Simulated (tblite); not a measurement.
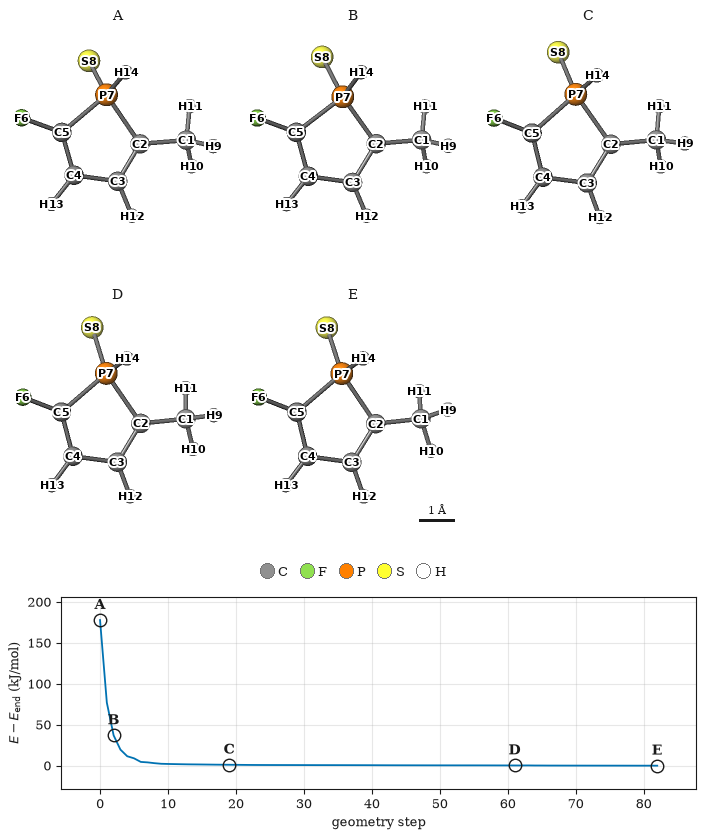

Frames of a relaxation of C₅H₆FPS, marked on the history of the run. The picture is a ball-and-stick view, seen from a free direction.

All numbers below come from GFN2-xTB geometry optimisation, gas phase in tblite 0.8.0. 

Describe the path.

After 82 geometry steps the energy has fallen by 177.9 kJ/mol. H9 moves most after the best rigid fit: 0.45 Å. Largest moves by element: H 0.45 Å, S 0.37 Å, C 0.08 Å, F 0.06 Å, P 0.02 Å. Some distances before and after: P7–S8 1.701 → 1.928 Å, C2–C3 1.295 → 1.343 Å, C5–F6 1.377 → 1.333 Å, C5–P7 1.801 → 1.832 Å. Among the angles between lasting bonds that change: C2–P7–H14 113.2° → 104.5°, C5–P7–S8 113.2° → 120.2°, H9–C1–H11 113.5° → 107.5°. Among other motions, torsion angles change about C1–C2 by about 20°. Cost: 0.55 s on 1 thread of Arm Neoverse V1, on a shared host. From step 0 to 2: S8 moves most (0.19 Å), energy −140.8 kJ/mol. From step 2 to 19: P7 moves most (0.17 Å), energy −35.9 kJ/mol. From step 19 to 61: H11 moves most (0.23 Å), energy −0.85 kJ/mol. From step 61 to 82: H atoms move most (0.16 Å), energy −0.27 kJ/mol.
